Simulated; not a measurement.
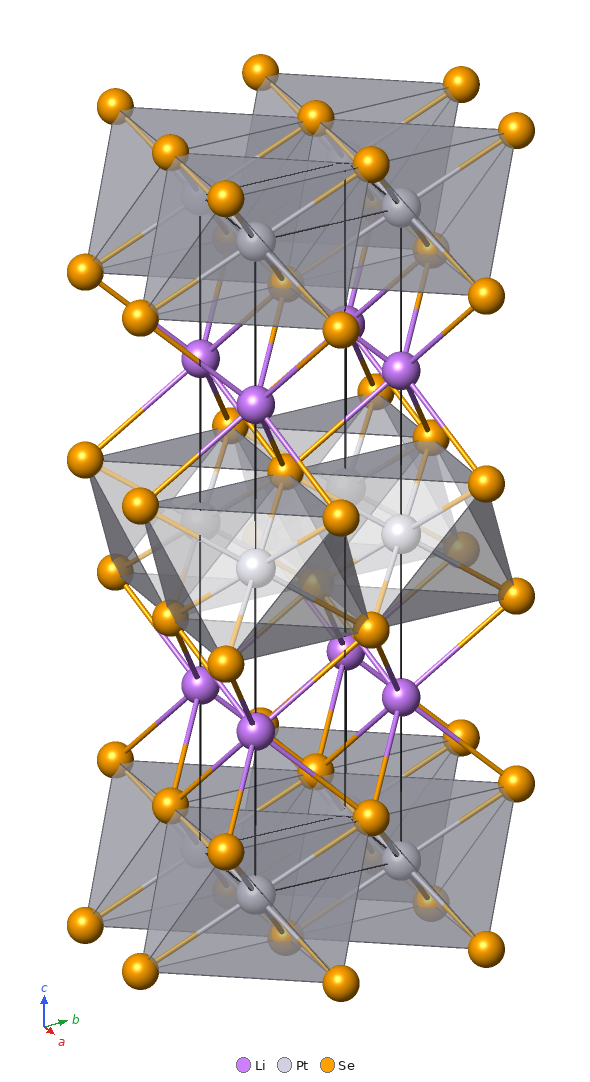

The figure gives a polyhedral picture of the atoms, viewed slightly off an axis. The frame is the conventional unit cell; atoms at its boundary are shown with their periodic copies. Some atoms of the next cells are drawn as well.

LiPtSe2, space group P6_3/mmc (No. 194), a = 3.845 Å, b = 3.845 Å, c = 12.456 Å, α = 90.00°, β = 90.00°, γ = 120.00°. Origin of the cell: a structure type filled with these elements by a generator (whether the compound takes this form wasn't checked). Earlier steps of the study, as a rule a relaxation of our own, may have changed the cell and positions, so they can lie some per cent off the listed ones. It went into a calculation with the program.

This one geometry was computed with an electronic-structure code (DFT, plane waves, PAW) at three levels of theory: r2SCAN, PBE and PBEsol.

**Which level gives the highest pressure at this volume, and what does that say about its equilibrium volume?**

Highest: PBE (0.0 GPa), which points to the largest equilibrium volume. Lowest, with the smallest volume: PBEsol (-3.7 GPa). Levels within 0.5 GPa of each other can't be told apart.

**How does the band gap change with the level of theory?**

All levels give a metal.

**Collect the results in a table.**

| level | cutoff (eV) | k-mesh of the run's cell | gap (eV) | pressure (GPa) |
| --- | --- | --- | --- | --- |
| r2SCAN | 500 | 12×12×4 | metal | -1.6 |
| PBE | 420 | 12×12×4 | metal | 0.0 |
| PBEsol | 420 | 12×12×4 | metal | -3.7 |

Gaps are taken on the k-mesh, the band path or extra points of each run.

Wall-clock times with 8 atoms in the input: PBE single point, 5.3 min; PBEsol single point, 5.4 min; r2SCAN single point, 8.3 min. They ran on one thread of Arm Neoverse N1. Launch command: `dft run input.yaml --threads 1 --pin off --max-ram 2560MiB --backend cpu --events-out ev --progress --plain --runs-dir out`. Each time covers all that its run computed. The hosts were shared, and the program was a development build.
